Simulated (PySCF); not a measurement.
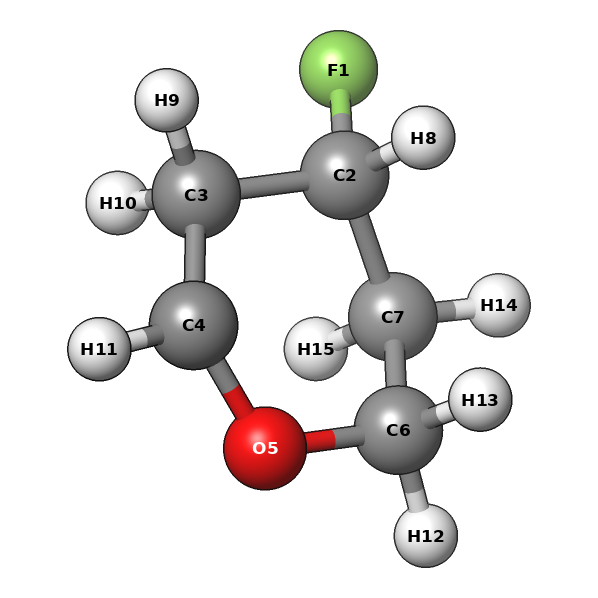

Charge 0, doublet. The computed structure is the end point of a GFN2-xTB optimisation. No frequency run is at hand to confirm it as a minimum. Properties computed with UKS B3LYP, pcH-1 on C F H O, non-relativistic (PySCF 2.14.0).

Give the isotropic hyperfine couplings (Fermi-contact term alone) of F1, C2, C3, C4, O5, C6, C7, H8, H9, H10, H11, H12, H13, H14, H15.

```tsv
atom	isotope	a_iso (MHz)
F1	19F	−3.3
C2	13C	16.0
C3	13C	−12.5
C4	13C	149.8
O5	17O	−19.0
C6	13C	4.9
C7	13C	4.8
H8	1H	−2.0
H9	1H	28.6
H10	1H	126.4
H11	1H	−45.1
H12	1H	−2.2
H13	1H	12.9
H14	1H	−0.8
H15	1H	−0.3
```

Timing: the PySCF run behind this (15 atoms in its input) took 60 s (wall time) on one thread of Arm Neoverse V1, with a peak memory of 1 GiB. The host was shared with other jobs, which can slow a run.
